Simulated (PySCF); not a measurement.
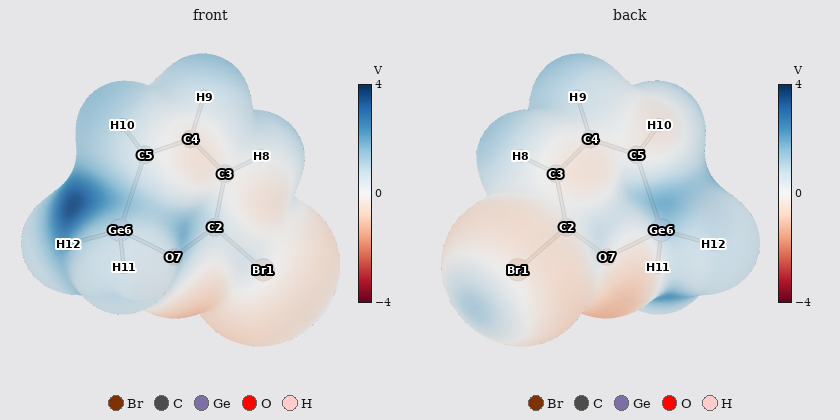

Figure. C$_{4}$H$_{5}$BrGeO. The molecular electrostatic potential painted on the density surface at 0.004 e/bohr³, seen from the front and from behind; the colour scale runs from red (negative) to blue (positive).

Geometry: GFN2-xTB.

These are results of PySCF 2.14.0, CAM-B3LYP/def2-SVPD, SCF density, gas phase, not measurements.

Input file:

```
{"job": {"kind": "uv", "xc": "CAM-B3LYP", "basis": "def2-SVPD", "nstates": 8, "ntriplets": 3}, "charge": 0, "multiplicity": 1}
Br     3.073360    -1.466114    -0.020002
C      1.354429    -0.629115    -0.012990
C      1.273557     0.700669    -0.174732
C      0.023155     1.403376    -0.180954
C     -1.195787     0.850736    -0.030311
Ge    -1.373759    -1.059829     0.222460
O      0.393285    -1.498965     0.158954
H      2.180773     1.266663    -0.305317
H      0.099861     2.475783    -0.321488
H     -2.068590     1.484537    -0.052265
H     -1.797776    -1.610051     1.566974
H     -1.961310    -1.918376    -0.876358
```

Launched as:

```sh
OMP_NUM_THREADS=1 python probes_run.py task.json out
```

Where is the surface potential most negative and most positive?

The most negative region (about −1.2 V) lies over O7, the most positive (about +3.3 V) over Ge6. Br1 shows a σ-hole: about +1.2 V at the tip opposite its bond, against about −0.6 V on its flanks. O7 is a likely acceptor of a hydrogen bond.

What dipole moment does the calculation give?

Its dipole moment is 2.97 D.

Timing: the TDDFT CAM-B3LYP/def2-SVPD run behind this (12 atoms in its input) took 2.1 min on one thread of Arm Neoverse N1, with a peak memory of 1 GiB. The host was shared with other jobs, which can slow a run.
